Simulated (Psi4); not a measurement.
# I2 (iodine): B3LYP/def2-TZVPP (core potential)

What is the vertical singlet–triplet gap of I2 (iodine) at B3LYP/def2-TZVPP (core potential)? The job is set up through a Python script.

Program for the calculation: Psi4 1.11.

2 further runs of the same task are left out: 1 that didn't finish, 1 set aside as unsound or not needed.

### 1 The molecule

I2: 2 atoms, total charge 0, spin state singlet. As SMILES, `II`. The shape is that of a PBE0-D4/def2-TZVP optimisation.

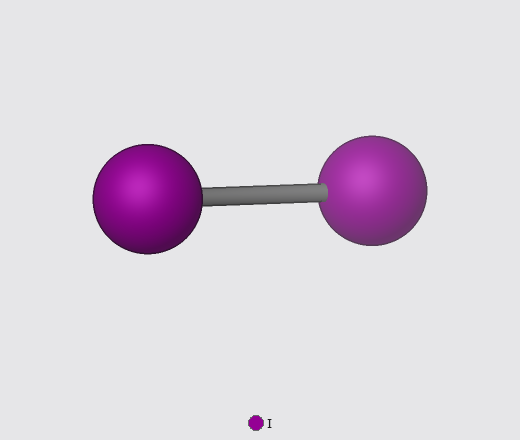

The structure, seen from a chosen angle (iodine purple).

### 2 A single-point energy at B3LYP/def2-TZVPP (core potential)

Input file run.py:

```python
import psi4

psi4.set_memory(1600000000)
psi4.set_num_threads(1)
psi4.core.set_output_file('output.dat', False)

molecule = psi4.geometry("""
0 1
I      0.000000     0.000000     0.004660
I      0.000000     0.000000     2.660350
symmetry c1
""")

options = {'reference': 'rks', 'puream': True, 'e_convergence': 1e-09, 'd_convergence': 1e-08, 'scf_type': 'pk', 'dft_radial_points': 99, 'dft_spherical_points': 590}
psi4.set_options(options)

energy_value, wavefunction = psi4.energy("b3lyp/def2-TZVPP", molecule=molecule, return_wfn=True)
psi4.oeprop(wavefunction, "MULLIKEN_CHARGES", "LOWDIN_CHARGES", "QUADRUPOLE")
print(f'total energy {energy_value:.8f} hartree = {energy_value * 27.211386:.5f} eV')
```

Started as:

```bash
$ python run.py
```

output.dat:

```text
[...]
    !!!  WARNING: ECP capability is in beta. Please check occupations closely.  !!!
[...]
  Running in c1 symmetry.
[...]
  Nuclear repulsion =  124.538540518189222
[...]
  Multiplicity = 1
[...]
  Nalpha       = 25
  Nbeta        = 25
[...]
    Number of basis functions: 100
[...]
   @RKS iter   1:  -595.27395734654920   -4.30962e+00   9.77566e-03 ADIIS/DIIS
[...]
   @RKS iter   9:  -595.62510377154069   -2.38742e-12   1.03006e-09 DIIS
[...]
    Orbital Energies [Eh]
    ---------------------
    Doubly Occupied:
       1A     -6.873589     2A     -6.873584     3A     -4.900715
       4A     -4.900523     5A     -4.884788     6A     -4.884788
       7A     -4.884773     8A     -4.884773     9A     -1.950377
      10A     -1.945519    11A     -1.943647    12A     -1.943647
      13A     -1.942249    14A     -1.942249    15A     -1.929548
      16A     -1.929548    17A     -1.929432    18A     -1.929431
      19A     -0.758629    20A     -0.668763    21A     -0.381744
      22A     -0.324659    23A     -0.324659    24A     -0.260640
      25A     -0.260640
[...]
  @RKS Final Energy:  -595.62510377154069
   => Energetics <=
    Nuclear Repulsion Energy =            124.5385405181892224
    One-Electron Energy =               -1283.9773116202870824
    Two-Electron Energy =                 599.9871257325515899
    DFT Exchange-Correlation Energy =     -36.1734584019943313
    Empirical Dispersion Energy =           0.0000000000000000
    VV10 Nonlocal Energy =                  0.0000000000000000
    Total Energy =                       -595.6251037715406937
[...]
 Multipole Moments:
 ------------------------------------------------------------------------------------
     Multipole            Electronic (a.u.)      Nuclear  (a.u.)        Total (a.u.)
 ------------------------------------------------------------------------------------
 L = 1.  Multiply by 2.5417464519 to convert [e a0] to [Debye]
 Dipole X            :         -0.0000000            0.0000000           -0.0000000
 Dipole Y            :         -0.0000000            0.0000000           -0.0000000
 Dipole Z            :         -0.0000000           -0.0000000           -0.0000000
 Magnitude           :                                                    0.0000000
 L = 2.  Multiply by 1.3450342976 to convert [e a0^2] to [Debye ang]
 Quadrupole XX       :        -40.6957797            0.0000000          -40.6957797
 Quadrupole XY       :          0.0000000            0.0000000            0.0000000
[...]
  Mulliken Charges: (a.u.)
   Center  Symbol    Alpha    Beta     Spin     Total
       1     I    12.50000 12.50000  0.00000 -0.00000
       2     I    12.50000 12.50000  0.00000  0.00000
   Total alpha = 25.00000, Total beta = 25.00000, Total charge = -0.00000
  Lowdin Charges: (a.u.)
   Center  Symbol    Alpha    Beta     Spin     Total
       1     I    12.50000 12.50000  0.00000 -0.00000
       2     I    12.50000 12.50000  0.00000  0.00000
  Total alpha = 25.00000, Total beta = 25.00000, Total charge = -0.00000
```

On the terminal:

```text
total energy -595.62510377 hartree = -16207.78461 eV
```

Wall time 7.2 s (1 thread of Intel Xeon Platinum 8375C at 2.90GHz (Ice Lake), shared host); peak memory 0.62 GiB.

### 3 The triplet at the same level

Input file i2.xyz:

```xyz
2
I2
I      0.000000     0.000000     0.004660
I      0.000000     0.000000     2.660350
```

Input file job.py:

```python
import psi4

psi4.set_memory(1600000000)
psi4.set_num_threads(1)
psi4.core.set_output_file('psi4.out', False)

with open('i2.xyz') as f:
    atoms = ''.join(f.readlines()[2:])
m = psi4.geometry('0 3\n' + atoms + 'symmetry c1')

psi4.set_options({
    'reference': 'uks',
    'puream': True,
    'e_convergence': 1e-09,
    'd_convergence': 1e-08,
    'scf_type': 'pk',
    'dft_radial_points': 99,
    'dft_spherical_points': 590,
    'maxiter': 100,
})

e_tot = psi4.energy('b3lyp/def2-TZVPP')
print('E =', round(e_tot, 9))
```

Started as:

```bash
$ python job.py
```

psi4.out:

```text
[...]
    !!!  WARNING: ECP capability is in beta. Please check occupations closely.  !!!
[...]
  Running in c1 symmetry.
[...]
  Nuclear repulsion =  124.538540518189222
[...]
  Multiplicity = 3
[...]
  Nalpha       = 26
  Nbeta        = 24
[...]
    Number of basis functions: 100
[...]
   @UKS iter   1:  -595.19544387483836   -4.23111e+00   9.89338e-03 DIIS/ADIIS
[...]
   @UKS iter   9:  -595.55925543405579   -1.95541e-11   9.79377e-09 DIIS
[...]
   @S^2 Observed:                2.004539767E+00
[...]
    Orbital Energies [Eh]
    ---------------------
    Alpha Occupied:
       1A     -6.873106     2A     -6.873106     3A     -4.893493
       4A     -4.893486     5A     -4.892745     6A     -4.892572
       7A     -4.882700     8A     -4.882693     9A     -1.946570
      10A     -1.944914    11A     -1.943611    12A     -1.943188
      13A     -1.936129    14A     -1.936118    15A     -1.936007
      16A     -1.934831    17A     -1.933629    18A     -1.932313
      19A     -0.769828    20A     -0.687272    21A     -0.393485
      22A     -0.349619    23A     -0.329018    24A     -0.289624
      25A     -0.266935    26A     -0.195464
    Alpha Virtual:
[...]
  @UKS Final Energy:  -595.55925543405579
   => Energetics <=
    Nuclear Repulsion Energy =            124.5385405181892224
    One-Electron Energy =               -1283.9807229963180362
    Two-Electron Energy =                 600.0668992953411589
    DFT Exchange-Correlation Energy =     -36.1839722512680595
    Empirical Dispersion Energy =           0.0000000000000000
    VV10 Nonlocal Energy =                  0.0000000000000000
    Total Energy =                       -595.5592554340557854
[...]
 Multipole Moments:
 ------------------------------------------------------------------------------------
     Multipole            Electronic (a.u.)      Nuclear  (a.u.)        Total (a.u.)
 ------------------------------------------------------------------------------------
 L = 1.  Multiply by 2.5417464519 to convert [e a0] to [Debye]
 Dipole X            :          0.0000000            0.0000000            0.0000000
 Dipole Y            :         -0.0000000            0.0000000           -0.0000000
 Dipole Z            :          0.0000000           -0.0000000            0.0000000
 Magnitude           :                                                    0.0000000
[...]
```

Standard output:

```text
E = -595.559255434
```

Wall time 8.4 s (1 thread of Intel Xeon Platinum 8375C at 2.90GHz (Ice Lake), shared host); peak memory 0.63 GiB.

### 4 Summary of results

At B3LYP/def2-TZVPP (core potential):

| quantity | value |
| --- | --- |
| singlet: total energy | -595.62510 Eh |
| singlet: dipole moment | 0.00 D |
| singlet: HOMO energy | -7.09 eV |
| singlet: LUMO energy | -3.78 eV |
| singlet: HOMO–LUMO gap | 3.31 eV |
| triplet: total energy | -595.55926 Eh |
| triplet: dipole moment | 0.00 D |
| triplet: HOMO energy (highest over α and β) | -5.32 eV |
| triplet: ⟨S²⟩ | 2.005 |
| vertical energy of the triplet above the singlet | 1.792 eV |

What this shows: At this shape the triplet lies 1.79 eV (173 kJ/mol) above the singlet.
